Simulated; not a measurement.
SiNH₄Cl: several calculations on one system

Part 1: Relaxation

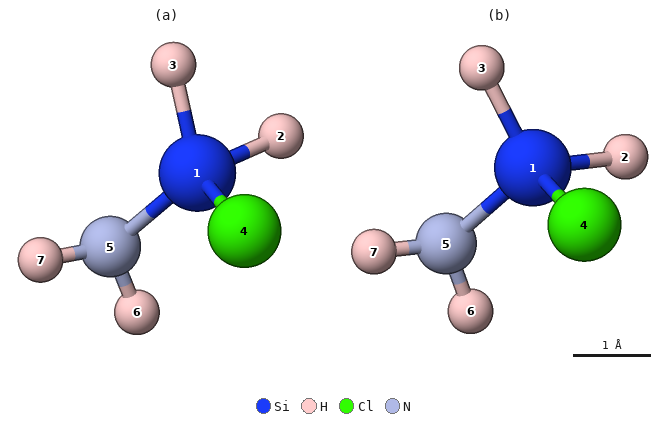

The structure of SiNH$_{4}$Cl before (left) and after (right) a relaxation, at one scale.

The picture is a ball-and-stick view, seen from a free direction.

The run was meant to prepare an end point of a later path (reaction) calculation, from a guessed geometry; whether the relaxed structure still is that end point isn't judged here.

All numbers below come from an electronic-structure code, RKS PBE-D4/def2-SVP. (no spin polarisation; force threshold 0.03 eV/Å; at most 50 steps)

### Summarise the run.

H3 moves most after the best rigid fit: 0.37 Å. By element the largest moves are H 0.37 Å, Cl 0.13 Å, Si 0.08 Å, N 0.06 Å. Near-neighbour distances that change, for instance: Si1–H2 1.454 → 1.497 Å, Si1–Cl4 2.084 → 2.102 Å, Si1–N5 1.725 → 1.729 Å. Among the angles between lasting bonds that change: H2–Si1–H3 82.7° → 113.1°, H3–Si1–N5 115.7° → 107.7°, H2–Si1–Cl4 113.6° → 106.4°. Over 6 geometry steps the energy falls by 12.6 kcal/mol. The largest force component goes from 1.5 to 0.027 eV/Å.

Part 2: Relaxation

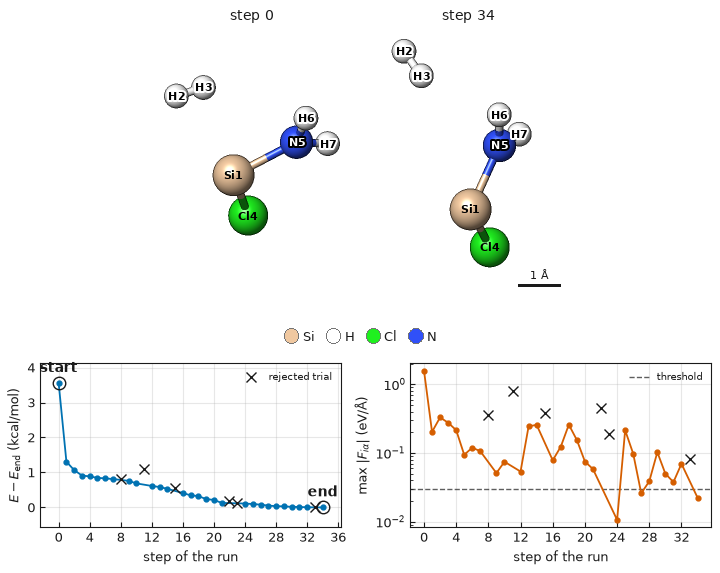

First and last geometry of a relaxation of SiNH₄Cl, with the history of the run. A ball-and-stick model, seen at a tilt.

The run was meant to prepare an end point of a later path (reaction) calculation, from a guessed geometry; whether the relaxed structure still is that end point isn't judged here.

Theory: RKS PBE-D4/def2-SVP. Set-up: no spin polarisation; force threshold 0.03 eV/Å; at most 50 steps.

What do the curves and the structures tell?

It converged. The atom that moves furthest after the best rigid fit is H2 (1.12 Å). Largest moves by element: H 1.12 Å, Cl 1.02 Å, Si 1.01 Å, N 0.38 Å. Near-neighbour distances that change, for instance: H2–H3 0.721 → 0.770 Å. Over 28 accepted moves (34 points after the start) the energy falls by 3.56 kcal/mol. The largest force component goes from 1.6 to 0.022 eV/Å. The line search rejected the trial steps at points 8, 11, 15, 22, 23, 33 of the run, counted from 0. The forces were under the threshold at step 24 (counted from 0), but the run went on from there. The run took 21 s on 1 thread of AMD EPYC 9R45 96-Core Processor (Zen 5), on a shared host, peak memory 0.15 GiB.

Limits of the set-up: the start holds two separate molecules, 2.7 Å apart at their closest, whose relative position is a soft coordinate.

Part 3: Path

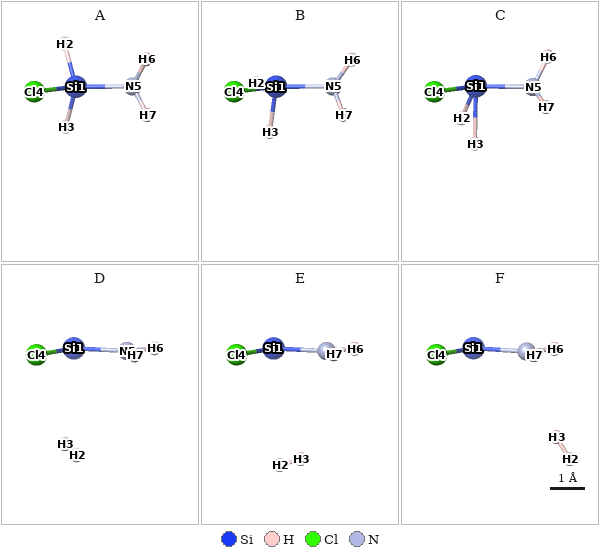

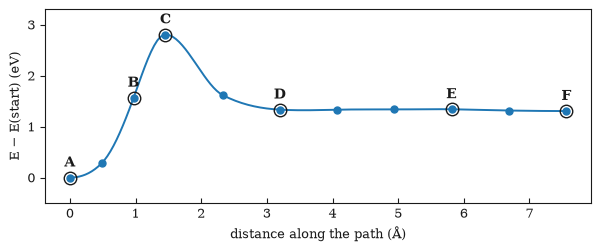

A search for the minimum-energy path of SiNH₄Cl by the nudged elastic band. Images are numbered from 0 (start) to 10 (end). Frames A to F are images 0, 2, 3, 5, 8, 10. Style: ball-and-stick. Shown face on.

Computed with an electronic-structure code, RKS PBE-D4/def2-SVP. Settings: 9 movable images; climbing image; force threshold 0.03 eV/Å; iteration limit 60; starting path through a guess of the saddle point.

### What happens along the path, and what is the barrier?

The energy climbs by 2.81 eV to image 3 and then falls by 1.50 eV, so the end point sits at +1.31 eV. The path has more than one stage, and so few images may leave a stage unresolved. Breaking: Si1–H2 (1.50 → 1.52 at the top → 4.44 Å), Si1–H3 (1.50 → 1.74 at the top → 3.69 Å). Forming: H2–H3 (2.50 → 1.18 at the top → 0.77 Å). The band converged in 26 iterations. The largest component of the band force went from 14 to 0.026 eV/Å. The climbing image converged on the top of the path. Its vibrational analysis gives one imaginary mode (1169i cm⁻¹), as a transition state must have.
